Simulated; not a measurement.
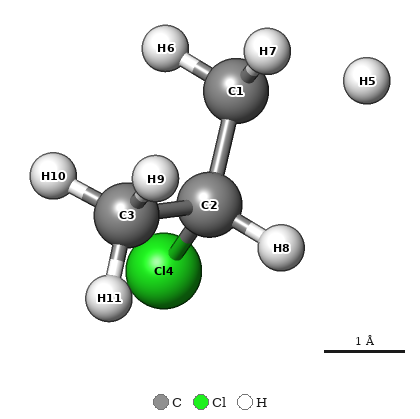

The structure (ball-and-stick view, seen at a tilt; atoms are numbered from 1 in the order of the input). Sticks are drawn by distance; a stretched bond gets none, so the picture shows separate pieces.

# C$_{3}$H$_{7}$Cl: single-point calculation

- system: C$_{3}$H$_{7}$Cl
- method: BCCD(T)/def2-SVP, RHF

A bond length was changed on purpose from its optimised value.

## The input
```yaml
crystal:
  periodic: [false, false, false]
  atoms:
    - {symbol: C, position_ang: [0.080939, 0.926906, 0.480487]}
    - {symbol: C, position_ang: [0.559009, -0.468494, 0.805467]}
    - {symbol: C, position_ang: [1.219849, -0.574174, 2.159507]}
    - {symbol: Cl, position_ang: [-0.838921, -1.606584, 0.736267]}
    - {symbol: H, position_ang: [-0.973170, 1.006920, -1.672700]}
    - {symbol: H, position_ang: [-0.635291, 1.271836, 1.229227]}
    - {symbol: H, position_ang: [0.932299, 1.613816, 0.475877]}
    - {symbol: H, position_ang: [1.235039, -0.826284, 0.027027]}
    - {symbol: H, position_ang: [2.095819, 0.080306, 2.191487]}
    - {symbol: H, position_ang: [0.530839, -0.265464, 2.948517]}
    - {symbol: H, position_ang: [1.543279, -1.595234, 2.363517]}
basis:
  gaussian:
    orbitals: def2-SVP
total_charge: 0
magnetization:
  spin_polarized: false
  initial_magnetization: 0
correlation:
  method: bccd_t
  frozen_orbitals: {C: 1, Cl: 5, H: 0}
accuracy: high
scf:
  omitted_lower_state_checks: [cluster_reference, increment]
```

Hardware: 1 thread of Arm Neoverse V2, 24 GiB of memory available, shared host.

Launched with:
```bash
dft run molecule.yaml --threads 1 --pin off --max-ram 3480MiB --events-out events.jsonl --progress --plain --runs-dir runs
```

## Log
```
Functional definition: HF
  name "HF"
  exchange = exact_x
  correlation = 0
these checks for a lower state are left out or cut short: cluster_reference, increment
2293 factors; integrals over basis functions are off by at most 4.0e-9 eV
mean field evaluation 1: about -15691.3261 eV, gradient 2.6e1 eV
mean field evaluation 2: about -15691.4253 eV, gradient 2.6e1 eV
mean field evaluation 4: about -15693.9865 eV, gradient 4.0e0 eV
mean field evaluation 8: about -15694.0691 eV, gradient 3.4e-1 eV
mean field -15694.06996139 eV, -576.7464332584 hartree, gradient 5.5e-8 eV, S^2 0.000000; 0 other end points of the search recorded, 0 dependent functions left out; unrestricted orbitals would lower it
8 core orbitals not correlated: weight in the atoms' cores, before any rotation towards them, 1.000 or more for the frozen orbitals, at most 0.000 for the correlated occupied ones
reference -15694.06996139 eV, -576.7464332584 hartree; 13, 13 occupied and 74, 74 virtual orbitals, 2293 factors
second order -16.19066615 eV of doubles, -0.00000000 eV of singles
cycle   1  -17.12723509 eV  change    -1.5e0 eV  update   1.4e-1
cycle   2  -17.76394678 eV  change   -6.4e-1 eV  update   7.1e-2
cycle   3  -18.19155579 eV  change   -4.3e-1 eV  update   4.9e-2
cycle   4  -18.15738442 eV  change    3.4e-2 eV  update   1.4e-2
cycle   5  -18.16515736 eV  change   -7.8e-3 eV  update   5.1e-3
cycle   6  -18.16736128 eV  change   -2.2e-3 eV  update   1.5e-3
cycle   7  -18.16666547 eV  change    7.0e-4 eV  update   5.7e-4
cycle   8  -18.16686743 eV  change   -2.0e-4 eV  update   1.9e-4
cycle   9  -18.16702103 eV  change   -1.5e-4 eV  update   7.3e-5
cycle  10  -18.16700982 eV  change    1.1e-5 eV  update   2.9e-5
cycle  11  -18.16703267 eV  change   -2.3e-5 eV  update   1.3e-5
cycle  12  -18.16703471 eV  change   -2.0e-6 eV  update   5.1e-6
cycle  13  -18.16704067 eV  change   -6.0e-6 eV  update   2.2e-6
cycle  14  -18.16704284 eV  change   -2.2e-6 eV  update   6.8e-7
cycle  15  -18.16704288 eV  change   -4.5e-8 eV  update   2.8e-7
cycle  16  -18.16704265 eV  change    2.3e-7 eV  update   1.4e-7
cycle  17  -18.16704256 eV  change    9.4e-8 eV  update   7.7e-8
cycle  18  -18.16704235 eV  change    2.1e-7 eV  update   5.9e-8
cycle  19  -18.16704053 eV  change    1.8e-6 eV  update   4.1e-7
cycle  20  -18.16703975 eV  change    7.8e-7 eV  update   2.0e-7
cycle  21  -18.16703940 eV  change    3.5e-7 eV  update   5.4e-8
cycle  22  -18.16703933 eV  change    6.3e-8 eV  update   2.0e-8
cycle  23  -18.16703932 eV  change    1.0e-8 eV  update   7.3e-9
cycle  24  -18.16703931 eV  change    9.3e-9 eV  update   3.2e-9
cycle  25  -18.16703931 eV  change    2.8e-9 eV  update   1.2e-9
perturbative correction -0.74277781 eV, -0.0272965811 hartree
WARN: these amplitudes may be one of several solutions (largest doubles amplitude 0.39, level shift 1.30 eV)
Total energy: -15712.97977851 eV, -577.4413562201 hartree
Checks for a lower state left out: cluster_reference, increment
```

## Summary

| quantity | value |
| --- | --- |
| outcome | converged |
| total energy | −577.441356 hartree |
| SCF energy | −576.746433 hartree |
| MP2 energy | −577.341429 hartree |
| correlation energy | −0.694923 hartree |
| (T) correction | −0.027297 hartree |
| basis functions | 95 |
| T1 diagnostic | 0.020 |
| SCF solution under orbital rotations | stable within restricted orbitals |
| wall time | 35 s |
| peak memory | 0.91 GiB |
